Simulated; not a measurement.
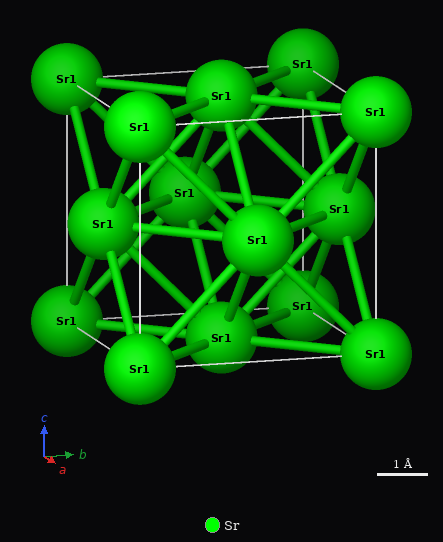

Fig. 1: The structure (ball-and-stick view of the cell 4 times as large as that of the calculation, set on its symmetry axes, seen slightly off an axis; atoms are numbered from 1 in the order of the input). An atom can appear more than once, as a periodic image. Near neighbours in the periodic cell (some may lie outside the picture): Sr has 12 Sr at 3.53 Å.

**Run report: Sr, single-point calculation**

The run: single-point calculation of Sr (Fm-3m, 1 atom in the cell). Method and program: DFT, PBEsol, plane waves, PAW.

Input
```yaml
crystal:
  lattice:
    - [0.0, 2.4971308193, 2.4971308193]
    - [2.4971308193, 0.0, 2.4971308193]
    - [2.4971308193, 2.4971308193, 0.0]
  atoms:
    - { symbol: Sr, position: [0.0, 0.0, 0.0] }
kpoints:
  mp_grid: { grid: [11, 11, 11] }
scf:
  occupations: { method: gaussian, width: 0.005 }
hamiltonian:
  xc: pbesol
  pseudopotentials: { kind: paw, source: jth }
output:
  forces: true
  stress: true
  eigenvalues: true
  populations: true
```

Machine: 1 thread of Intel Xeon (Granite Rapids), 32 GiB of memory available, shared host.

Launch command:
```bash
dft run input.yaml --threads 1 --pin off --max-ram 2048MiB --backend cpu --events-out ev --progress --plain --runs-dir out
```

Log
```
Error: inconsistent input (hamiltonian.pseudopotentials.source, hamiltonian.xc, hamiltonian.pseudopotentials.xc_functional): this build's library has no table of `source: jth` for `kind: paw` and the PBEsol files: it has one for `kind: paw` and the PBE files, or for `kind: paw` and the LDA files. Leave `source` out
```

What the run reported

| quantity | value |
| --- | --- |
| outcome | refused by the program |
| space group (tolerance 0.01 Å) | Fm-3m (225) |

Diagnosis

Settings chosen away from the usual ones: hamiltonian.pseudopotentials = {"kind": "paw", "source": "jth"}, scf.occupations.method = "gaussian", scf.occupations.width = 0.005. The program refused the input: “inconsistent input (hamiltonian.pseudopotentials.source, hamiltonian.xc, hamiltonian.pseudopotentials.xc_functional): this build's library has no table of `source: jth` for `kind: paw` and the PBEsol files: it has one for `kind: paw` and the PBE files, or for `kind: paw` and the LDA files. Leave `source` out”

Time and hardware: the run behind this lasted 0.03 s of wall time on one thread of Intel Xeon 6975P-C (Granite Rapids). The machine was shared with other jobs. The program was a development build.
